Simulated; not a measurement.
**Geometry relaxation of SnH$_{5}$ClO$_{3}$**

System: SnH$_{5}$ClO$_{3}$.
Method: RKS PBE0-D4/def2-SVP.

The input holds or restrains some coordinates. It belongs to a series of runs on one base structure; here: pulled along the bonds that form and break, towards end A.

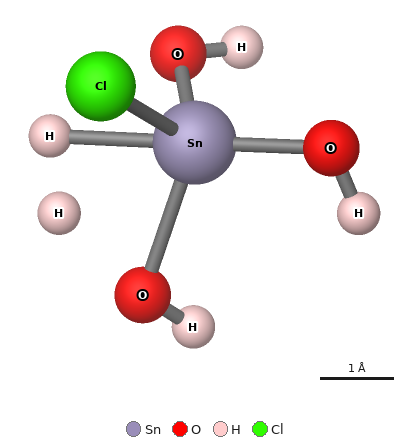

*The input geometry (ball-and-stick view, seen at a tilt). Sticks mark near contacts.*

Bond lengths as drawn: Cl–Sn 2.41 Å, H–O 1.01 Å, H–Sn 2.04 Å and O–Sn 1.96 to 2.31 Å.

**The input**
```yaml
crystal:
  periodic: [false, false, false]
  atoms:
    - { symbol: Sn, position_ang: [0.0, 0.0, 0.0] }
    - { symbol: O, position_ang: [0.0, 0.0, 2.31] }
    - { symbol: H, position_ang: [-0.9095, -0.2814, 2.6471] }
    - { symbol: Cl, position_ang: [2.2726, 0.0, -0.8025] }
    - { symbol: O, position_ang: [-0.9232, 1.5994, -0.6527] }
    - { symbol: H, position_ang: [-1.881, 1.3686, -0.8751] }
    - { symbol: O, position_ang: [-0.9232, -1.5994, -0.6527] }
    - { symbol: H, position_ang: [-1.3778, -2.065, 0.1197] }
    - { symbol: H, position_ang: [1.0699, 1.6134, 0.6433] }
    - { symbol: H, position_ang: [0.8133, 1.2266, 1.6366] }
basis:
  gaussian: { orbitals: def2-SVP }
hamiltonian:
  xc: pbe0
  dispersion: d4
relax:
  f_tol: 0.15
  max_steps: 25
  restrain:
    - { distance: [0, 8], at: 2.94, k: 30.0 }
    - { distance: [9, 1], at: 2.21, k: 30.0 }
    - { distance: [0, 1], at: 1.96, k: 30.0 }
    - { distance: [9, 8], at: 0.66, k: 30.0 }
```

Command:
```bash
dft run input.yaml --threads 4 --pin off --max-ram 5120MiB --backend cpu --events-out ev --progress --plain --runs-dir out
```

**Output**
```
The last accepted step is kept in [file] (removed where the run ends without a failure and the disk answers)
Engine: dft, aarch64-unknown-linux-gnu
Functional definition: PBE0
  parameter a = 0.25
  parameter kappa = 0.804
  parameter beta = 0.06672455060314922
  exchange = (1 - a)*pbe_x(kappa = kappa, mu = beta*pi^2/3) + a*exact_x
  correlation = pbe_c(beta = beta)
1232 factors; integrals over basis functions are off by at most 3.3e-4 eV
mean field evaluation 1: about -24544.0760 eV, gradient 8.0e1 eV
mean field evaluation 2: about -24509.5309 eV, gradient 1.5e2 eV
mean field evaluation 4: about -24555.7788 eV, gradient 1.3e1 eV
mean field evaluation 8: about -24556.1125 eV, gradient 2.6e-1 eV
mean field evaluation 16: about -24556.1126 eV, gradient 8.0e-6 eV
mean field -24556.11260762 eV, -902.4204935989 hartree, gradient 7.9e-6 eV, S^2 0.000000; 0 other end points of the search recorded, 0 dependent functions left out
the calculation of the forces begins
reference -24556.11263693 eV, -902.4204946764 hartree; 34, 34 occupied and 77, 77 virtual orbitals, 1232 factors
relax step   1: F+E_penalty+E_count = -24556.31224618 eV  Δ(F+E_penalty+E_count) = +0.000e0 eV  max|allowed force component| = 3.642e0 eV/Å  E_restraint = 22.09283061 eV  max|allowed force component, restraints' pulls added| = 2.402e1 eV/Å  Δτ_max = 0.0000 Å  (28 SCF iters, accepted)
  distance Sn 0 - H 8 = 2.0400 Å
  distance H 9 - O 1 = 1.6185 Å
  distance Sn 0 - O 1 = 2.3100 Å
  distance H 9 - H 8 = 1.0964 Å
these checks for a lower state are left out or cut short: starts, cluster_reference, orbital_swaps, neighbouring_geometries, increment
1232 factors; integrals over basis functions are off by at most 2.7e-4 eV
mean field -24557.03230264 eV, -902.4542917676 hartree, gradient 2.6e-5 eV, S^2 0.000000; 0 other end points of the search recorded, 0 dependent functions left out
[... from here on the field's lines of each further geometry are left out, up to the last ...]
relax step   2: F+E_penalty+E_count = -24557.23047456 eV  Δ(F+E_penalty+E_count) = -9.182e-1 eV  max|allowed force component| = 3.522e0 eV/Å  E_restraint = 9.57069588 eV  max|allowed force component, restraints' pulls added| = 1.361e1 eV/Å  Δτ_max = 0.1949 Å  (34 SCF iters, accepted)
relax step   3: F+E_penalty+E_count = -24557.61188532 eV  Δ(F+E_penalty+E_count) = -3.814e-1 eV  max|allowed force component| = 4.892e0 eV/Å  E_restraint = 2.34056213 eV  max|allowed force component, restraints' pulls added| = 7.907e0 eV/Å  Δτ_max = 0.1935 Å  (33 SCF iters, accepted)
relax step   4: F+E_penalty+E_count = -24558.07011191 eV  Δ(F+E_penalty+E_count) = -4.582e-1 eV  max|allowed force component| = 2.934e0 eV/Å  E_restraint = 0.40021584 eV  max|allowed force component, restraints' pulls added| = 3.249e0 eV/Å  Δτ_max = 0.1949 Å  (29 SCF iters, accepted)
relax step   5: F+E_penalty+E_count = -24558.41937606 eV  Δ(F+E_penalty+E_count) = -3.493e-1 eV  max|allowed force component| = 1.109e0 eV/Å  E_restraint = 0.07527991 eV  max|allowed force component, restraints' pulls added| = 1.066e0 eV/Å  Δτ_max = 0.1959 Å  (29 SCF iters, accepted)
relax step   6: F+E_penalty+E_count = -24558.50387601 eV  Δ(F+E_penalty+E_count) = -8.450e-2 eV  max|allowed force component| = 1.263e0 eV/Å  E_restraint = 0.04747839 eV  max|allowed force component, restraints' pulls added| = 5.406e-1 eV/Å  Δτ_max = 0.2000 Å  (37 SCF iters, accepted)
relax step   7: F+E_penalty+E_count = -24558.55647809 eV  Δ(F+E_penalty+E_count) = -5.260e-2 eV  max|allowed force component| = 1.302e0 eV/Å  E_restraint = 0.05613166 eV  max|allowed force component, restraints' pulls added| = 3.725e-1 eV/Å  Δτ_max = 0.1999 Å  (31 SCF iters, accepted)
relax step   8: F+E_penalty+E_count = -24558.58284115 eV  Δ(F+E_penalty+E_count) = -2.636e-2 eV  max|allowed force component| = 1.267e0 eV/Å  E_restraint = 0.05418644 eV  max|allowed force component, restraints' pulls added| = 9.735e-2 eV/Å  Δτ_max = 0.1792 Å  (30 SCF iters, accepted)
relax step   9: F+E_penalty+E_count = -24558.53378752 eV  Δ(F+E_penalty+E_count) = +4.905e-2 eV  max|allowed force component| = 1.870e0 eV/Å  E_restraint = 0.05940731 eV  max|allowed force component, restraints' pulls added| = 1.870e0 eV/Å  Δτ_max = 0.1928 Å  (31 SCF iters, rejected (line search))
relax step  10: F+E_penalty+E_count = -24558.58990367 eV  Δ(F+E_penalty+E_count) = -7.063e-3 eV  max|allowed force component| = 1.275e0 eV/Å  E_restraint = 0.05756790 eV  max|allowed force component, restraints' pulls added| = 2.220e-1 eV/Å  Δτ_max = 0.0875 Å  (30 SCF iters, accepted)
relax step  11: F+E_penalty+E_count = -24558.59654789 eV  Δ(F+E_penalty+E_count) = -6.644e-3 eV  max|allowed force component| = 1.331e0 eV/Å  E_restraint = 0.05409748 eV  max|allowed force component, restraints' pulls added| = 4.764e-2 eV/Å  Δτ_max = 0.0999 Å  (31 SCF iters, accepted)
relax step  12: F+E_penalty+E_count = -24558.57792911 eV  Δ(F+E_penalty+E_count) = +1.862e-2 eV  max|allowed force component| = 1.352e0 eV/Å  E_restraint = 0.05603285 eV  max|allowed force component, restraints' pulls added| = 1.352e0 eV/Å  Δτ_max = 0.1491 Å  (32 SCF iters, rejected (line search))
the calculation of the forces begins
reference -24558.40034677 eV, -902.5045664620 hartree; 34, 34 occupied and 77, 77 virtual orbitals, 1232 factors
relax step  13: F+E_penalty+E_count = -24558.59841231 eV  Δ(F+E_penalty+E_count) = -1.864e-3 eV  max|allowed force component| = 1.328e0 eV/Å  E_restraint = 0.05410935 eV  max|allowed force component, restraints' pulls added| = 2.962e-2 eV/Å  Δτ_max = 0.0373 Å  (32 SCF iters, accepted)
```

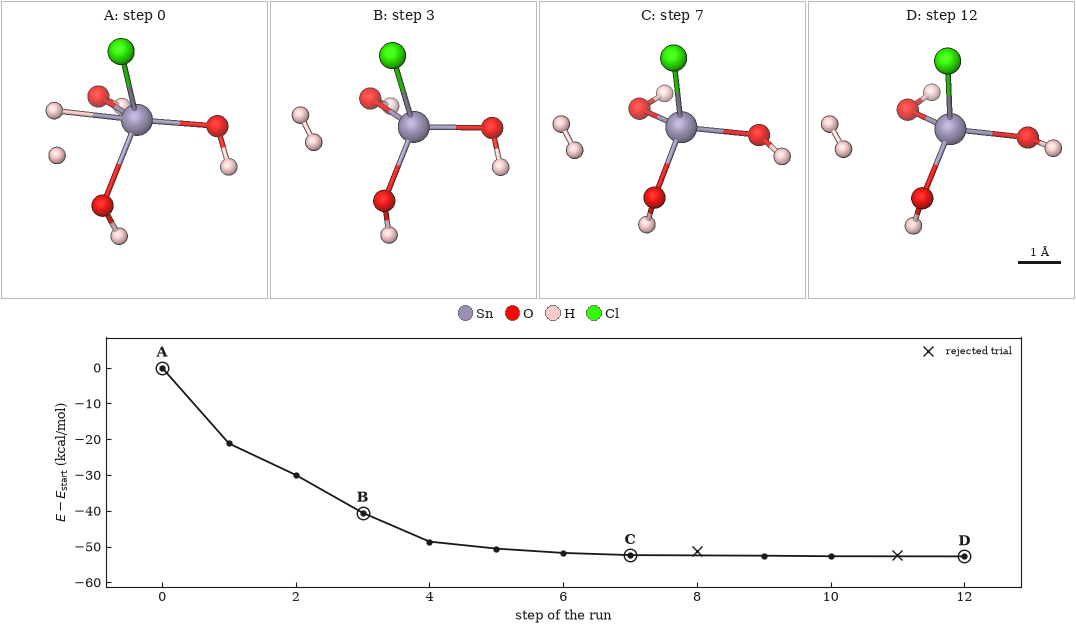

*Frames of the restrained relaxation (ball-and-stick view, seen at a tilt) above the curves, on which the letters mark them (the first geometry is step 0 here and step 1 in the log).*

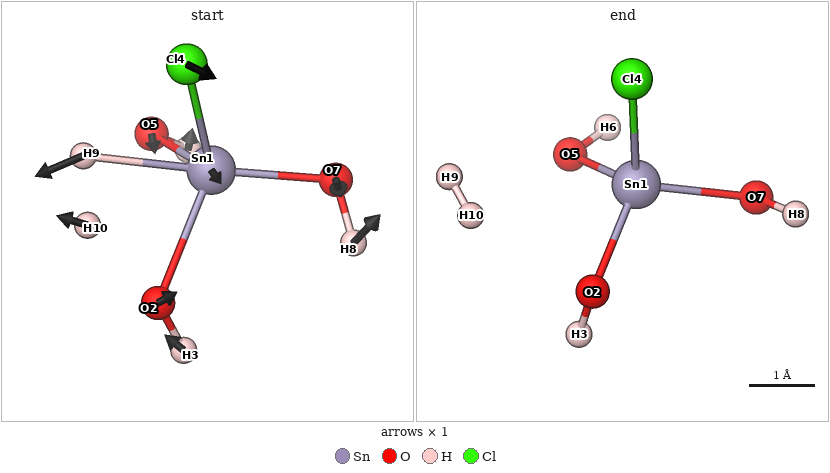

*Before (left) and after (right) the restrained relaxation, at one scale (ball-and-stick view, seen at a tilt). The black arrows give the displacements, at true length.*

H9 moves most after the best rigid fit: 0.82 Å. By element the largest moves are H 0.82 Å, Cl 0.54 Å, O 0.45 Å, Sn 0.28 Å. Among the contacts that change: Sn1–H9 2.040 → 2.943 Å, H9–H10 1.096 → 0.720 Å, Sn1–O2 2.310 → 1.964 Å, Sn1–Cl4 2.410 → 2.323 Å. New bonds form: H9–H10 (1.10 → 0.72 Å). Among the angles that change: O5–Sn1–O7 109.5° → 104.2°, Cl4–Sn1–O5 109.5° → 113.9°, O2–Sn1–Cl4 109.4° → 106.3°. The energy falls by 52.7 kcal/mol in 12 geometry steps. The largest force component goes from 3.6 to 1.3 eV/Å. The line search rejected the trial steps at points 8, 11 (counted from 0) and went back. (Atoms are counted from 1 in the order of the input.)

```
  distance Sn 0 - H 8 = 2.9425 Å
  distance H 9 - O 1 = 2.2165 Å
  distance Sn 0 - O 1 = 1.9635 Å
  distance H 9 - H 8 = 0.7195 Å
1232 factors; integrals over basis functions are off by at most 3.0e-4 eV
mean field -24558.40031754 eV, -902.5045653881 hartree, gradient 1.3e-5 eV, S^2 0.000000; 1 other end points of the search recorded, 0 dependent functions left out
the calculation of the forces begins
reference -24558.40034677 eV, -902.5045664620 hartree; 34, 34 occupied and 77, 77 virtual orbitals, 1232 factors
Total energy: -24558.59844153 eV, -902.5118463103 hartree
Atom 0 at    -0.192792    -0.164024     0.125671 Å, force    -0.054136    -0.058980    -0.129891 eV/Å
Atom 1 at     0.054938    -0.247618     2.071731 Å, force    -0.093657    -0.161732     0.131566 eV/Å
Atom 2 at    -0.730647     0.075788     2.532908 Å, force     0.008110    -0.006386     0.006089 eV/Å
Atom 3 at     1.915373    -0.435763    -0.810699 Å, force     0.005451    -0.008127    -0.003372 eV/Å
Atom 4 at    -1.093090     1.493005    -0.409250 Å, force    -0.000837    -0.011357    -0.004935 eV/Å
Atom 5 at    -1.664973     1.333686    -1.172009 Å, force     0.003056     0.001175     0.002523 eV/Å
Atom 6 at    -1.383112    -1.591347    -0.522799 Å, force    -0.002209    -0.018331     0.029624 eV/Å
Atom 7 at    -1.056423    -2.471983    -0.297450 Å, force     0.003195     0.024890    -0.029604 eV/Å
Atom 8 at     1.218466     2.190672     1.185061 Å, force     0.394079     1.328031    -1.177694 eV/Å
Atom 9 at     1.073361     1.679785     1.670535 Å, force    -0.263052    -1.089182     1.175695 eV/Å
Dipole moment:    -0.381137    -0.171500     0.049018 e Å
```

**Trajectory as extended XYZ (Å, eV, eV/Å), 13 frames, from step=1 to step=13**
```
10
Properties=species:S:1:pos:R:3:forces:R:3 step=1 energy=-24556.31225
Sn    0.0000    0.0000    0.0000    1.4898   0.3907   2.1082
O     0.0000    0.0000    2.3100   -1.6685  -1.0066  -2.2130
H    -0.9095   -0.2814    2.6471    1.6750   0.7295  -0.3911
Cl    2.2726    0.0000   -0.8025   -0.7860  -0.5678  -0.1509
O    -0.9232    1.5994   -0.6527   -2.3352  -0.5527  -0.5345
H    -1.8810    1.3686   -0.8751    1.8301   0.5102   0.2298
O    -0.9232   -1.5994   -0.6527   -1.1065  -1.0533   1.6206
H    -1.3778   -2.0650    0.1197    0.9165   0.7648  -1.5282
H     1.0699    1.6134    0.6433   -0.3790  -0.5597   3.6420
H     0.8133    1.2266    1.6366    0.3639   1.3449  -2.7829
10
Properties=species:S:1:pos:R:3:forces:R:3 step=2 energy=-24557.23048
Sn   -0.0674   -0.1057    0.0341    2.6878   3.5223   2.3229
O    -0.0449   -0.0762    2.2517   -0.5675  -0.6117  -2.3170
H    -0.9130   -0.2808    2.6503    0.3642   0.0654  -0.2922
Cl    2.2600   -0.0062   -0.8020   -1.5358  -0.4801   0.3186
O    -0.9309    1.5840   -0.6508   -0.9471  -1.2636   0.0926
H    -1.8734    1.3720   -0.8755    1.1138   0.2974   0.1135
O    -0.9374   -1.6190   -0.6512   -1.7549  -2.4286   0.3130
H    -1.3753   -2.0646    0.1138    0.3552   0.0690  -0.9757
H     1.1454    1.7274    0.7821   -0.4700  -0.6740   2.0880
H     0.8779    1.3312    1.5211    0.7544   1.5039  -1.6637
10
Properties=species:S:1:pos:R:3:forces:R:3 step=3 energy=-24557.61188
Sn   -0.1242   -0.1908    0.0761    3.1157   4.8919   1.4760
O    -0.0961   -0.1663    2.1596    0.2264  -0.3700  -1.6528
H    -0.9217   -0.2893    2.6412   -0.2408  -0.0513  -0.2523
Cl    2.2168   -0.0148   -0.7874   -1.7741  -0.5011   0.5739
O    -0.9303    1.5534   -0.6403   -0.0929  -1.4865   0.4814
H    -1.8612    1.3735   -0.8746    0.4539   0.1072  -0.0060
O    -0.9706   -1.6692   -0.6608   -1.5029  -2.3624  -0.7589
H    -1.3825   -2.0818    0.1060   -0.3375  -0.7407  -0.1528
H     1.2320    1.8627    0.8901    0.4688   0.7522  -0.8539
H     0.9791    1.4849    1.4638   -0.3164  -0.2393   1.1454
10
Properties=species:S:1:pos:R:3:forces:R:3 step=4 energy=-24558.07011
Sn   -0.1299   -0.2019    0.0797    1.8947   2.9340   0.0275
O    -0.1103   -0.2114    2.0771    0.0324  -0.3358  -0.2937
H    -0.9175   -0.2874    2.6090    0.0796   0.0375  -0.4819
Cl    2.1440   -0.0394   -0.7617   -1.2782  -0.4251   0.4493
O    -0.9276    1.5117   -0.6220   -0.0585  -0.9205   0.3396
H    -1.8540    1.3690   -0.8764    0.2577   0.0022  -0.0220
O    -1.0068   -1.7209   -0.6710   -0.6290  -0.9249  -0.3871
H    -1.4042   -2.1261    0.1022   -0.3906  -0.7511   0.0831
H     1.3260    2.0084    0.9790    0.6261   0.9921  -0.9794
H     1.0215    1.5602    1.4579   -0.5341  -0.6085   1.2647
10
Properties=species:S:1:pos:R:3:forces:R:3 step=5 energy=-24558.41938
Sn   -0.1205   -0.1807    0.0237    0.3390   0.8932  -0.3929
O    -0.0590   -0.2296    1.9780   -0.2114  -0.2948   0.6829
H    -0.8705   -0.2400    2.5157    0.3070   0.0629  -0.5411
Cl    2.0652   -0.1605   -0.7793   -0.2249  -0.1231   0.0911
O    -0.9569    1.4886   -0.6287   -0.0949  -0.2826   0.0957
H    -1.8706    1.3379   -0.9101    0.1271  -0.0235  -0.0489
O    -1.0675   -1.7455   -0.6702   -0.2075  -0.0803   0.0532
H    -1.4048   -2.1989    0.1108   -0.1264  -0.3736  -0.0277
H     1.3674    2.1136    1.1232    0.6754   0.9939  -1.0214
H     1.0584    1.6773    1.6105   -0.5834  -0.7722   1.1091
10
Properties=species:S:1:pos:R:3:forces:R:3 step=6 energy=-24558.50388
Sn   -0.1008   -0.1293    0.0035   -0.2022  -0.5013  -0.0846
O     0.0649   -0.3018    1.9544   -0.2463  -0.0917   0.2290
H    -0.7963   -0.1344    2.3630    0.1055   0.0054   0.0861
Cl    2.0326   -0.2452   -0.8651    0.1091  -0.0085  -0.0884
O    -0.9903    1.5155   -0.5792   -0.3433   0.0058  -0.1362
H    -1.8164    1.3294   -1.0570    0.3031  -0.0066   0.1115
O    -1.1926   -1.6785   -0.5735   -0.1068  -0.0261   0.1874
H    -1.3569   -2.3179    0.1438    0.2375   0.3824  -0.2988
H     1.3142    2.1225    1.2544    0.9043   1.2591  -1.2629
H     0.9827    1.7020    1.7294   -0.7610  -1.0186   1.2570
10
Properties=species:S:1:pos:R:3:forces:R:3 step=7 energy=-24558.55648
Sn   -0.1294   -0.1204    0.0556   -0.1289   0.1566  -0.2939
O    -0.0114   -0.2663    2.0105   -0.0054  -0.1710   0.1861
H    -0.8329    0.0193    2.4328    0.0300   0.0268  -0.0300
Cl    1.9849   -0.2304   -0.8964   -0.0362  -0.0210   0.0942
O    -1.0995    1.4772   -0.5553    0.0177  -0.0171   0.0647
H    -1.8202    1.2076   -1.1431    0.0845   0.0088   0.0307
O    -1.2522   -1.5941   -0.5945   -0.0392  -0.3725   0.2004
H    -1.2040   -2.3445    0.0203   -0.0317   0.1498  -0.2472
H     1.3515    2.1102    1.2858    0.5405   1.3021  -1.1231
H     1.1543    1.6035    1.7581   -0.4315  -1.0625   1.1180
10
Properties=species:S:1:pos:R:3:forces:R:3 step=8 energy=-24558.58284
Sn   -0.1584   -0.1595    0.0899   -0.1217   0.0287  -0.0966
O     0.0341   -0.2613    2.0417   -0.0472  -0.2056   0.1261
H    -0.7757    0.0432    2.4713   -0.0157   0.0159   0.0427
Cl    1.9580   -0.2959   -0.8427    0.0484  -0.0640  -0.0190
O    -1.0957    1.4804   -0.4369    0.0231  -0.0077   0.0173
H    -1.6999    1.2896   -1.1655   -0.0401   0.0198  -0.0435
O    -1.3251   -1.5993   -0.5697   -0.0175  -0.0238  -0.0147
H    -1.1695   -2.4422   -0.1259    0.0446  -0.0059  -0.0162
H     1.2918    2.1439    1.2095    0.5513   1.2667  -1.1845
H     1.0813    1.6635    1.7020   -0.4252  -1.0240   1.1883
10
Properties=species:S:1:pos:R:3:forces:R:3 step=9 energy=-24558.53379 accepted=F
Sn   -0.2035   -0.1684    0.1257   -0.0610  -0.1196  -0.0156
O     0.0558   -0.2530    2.0737   -0.2373  -0.1213   0.1087
H    -0.7295    0.0923    2.5240    0.1030  -0.0508  -0.0033
Cl    1.9095   -0.3882   -0.8048    0.0583  -0.0338  -0.0608
O    -1.1266    1.4898   -0.3640   -0.6239  -0.1574  -1.1094
H    -1.6254    1.3603   -1.2122    0.6007   0.1723   1.0675
O    -1.3820   -1.6000   -0.5393    0.5684  -1.8009   0.5262
H    -1.0729   -2.5233   -0.2718   -0.5421   1.8696  -0.5237
H     1.2388    2.1754    1.1732    0.4087   1.2380  -1.1258
H     1.0768    1.6773    1.6693   -0.2748  -0.9961   1.1361
10
Properties=species:S:1:pos:R:3:forces:R:3 step=10 energy=-24558.58990
Sn   -0.1859   -0.1401    0.0960   -0.0007  -0.1391  -0.2034
O     0.0310   -0.2641    2.0453   -0.2669  -0.0706   0.2042
H    -0.7492    0.0926    2.4990    0.1646  -0.0704  -0.0716
Cl    1.9312   -0.3787   -0.8338   -0.0197   0.0351   0.0280
O    -1.1087    1.5008   -0.4570    0.0087  -0.0310   0.0318
H    -1.7338    1.3112   -1.1702    0.0358  -0.0068   0.0149
O    -1.3178   -1.6034   -0.5769   -0.0351  -0.1238   0.1054
H    -1.0966   -2.4541   -0.1694   -0.0106   0.1606  -0.0969
H     1.2659    2.1546    1.2288    0.4214   1.2754  -1.1041
H     1.1050    1.6433    1.7119   -0.2974  -1.0293   1.0917
10
Properties=species:S:1:pos:R:3:forces:R:3 step=11 energy=-24558.59655
Sn   -0.1840   -0.1641    0.1150   -0.0964  -0.0420  -0.1141
O     0.0517   -0.2495    2.0630   -0.0601  -0.1824   0.1100
H    -0.7336    0.0827    2.5174   -0.0141   0.0042   0.0170
Cl    1.9220   -0.4207   -0.8274    0.0172  -0.0092   0.0018
O    -1.0917    1.4902   -0.4189    0.0017  -0.0197  -0.0097
H    -1.6762    1.3257   -1.1714    0.0168   0.0011   0.0135
O    -1.3737   -1.5925   -0.5318    0.0004  -0.0419   0.0301
H    -1.0753   -2.4720   -0.2653    0.0045   0.0476  -0.0353
H     1.2201    2.1842    1.2004    0.3877   1.3313  -1.1937
H     1.0818    1.6783    1.6928   -0.2576  -1.0890   1.1804
10
Properties=species:S:1:pos:R:3:forces:R:3 step=12 energy=-24558.57793 accepted=F
Sn   -0.2034   -0.1729    0.1501   -0.0802  -0.0394  -0.1017
O     0.0627   -0.2389    2.0947   -0.0756  -0.1496   0.1040
H    -0.7211    0.0817    2.5603   -0.0065  -0.0059   0.0152
Cl    1.8976   -0.4759   -0.7933    0.0090  -0.0240  -0.0158
O    -1.0911    1.4910   -0.3833   -0.0889  -0.0071  -0.1427
H    -1.6307    1.3487   -1.1761    0.0853   0.0133   0.1396
O    -1.4229   -1.5850   -0.4800    0.6291  -1.3516   0.1209
H    -1.0101   -2.4887   -0.3984   -0.6087   1.3331  -0.1325
H     1.2014    2.2102    1.1604    0.3738   1.3137  -1.1537
H     1.0586    1.6920    1.6394   -0.2371  -1.0826   1.1667
10
Properties=species:S:1:pos:R:3:forces:R:3 step=13 energy=-24558.59841
Sn   -0.1928   -0.1640    0.1257   -0.0541  -0.0590  -0.1299
O     0.0549   -0.2476    2.0717   -0.0937  -0.1617   0.1316
H    -0.7306    0.0758    2.5329    0.0081  -0.0064   0.0061
Cl    1.9154   -0.4358   -0.8107    0.0055  -0.0081  -0.0034
O    -1.0931    1.4930   -0.4093   -0.0008  -0.0114  -0.0049
H    -1.6650    1.3337   -1.1720    0.0031   0.0012   0.0025
O    -1.3831   -1.5913   -0.5228   -0.0022  -0.0183   0.0296
H    -1.0564   -2.4720   -0.2974    0.0032   0.0249  -0.0296
H     1.2185    2.1907    1.1851    0.3941   1.3280  -1.1777
H     1.0734    1.6798    1.6705   -0.2631  -1.0892   1.1757
```

**Key numbers**

| quantity | value |
| --- | --- |
| outcome | converged under the restraints of the input |
| total energy | −24558.5984 eV |
| mean-field energy | −24558.4003 eV |
| largest force (length of the vector) at the end, held atoms and coordinates included | 1.818 eV/Å |
| hardware | 4 threads of Arm Neoverse V2, 24 GiB of memory available, shared host |
| wall time | 25 s (CPU time 92 s) |
| peak memory | 0.28 GiB |
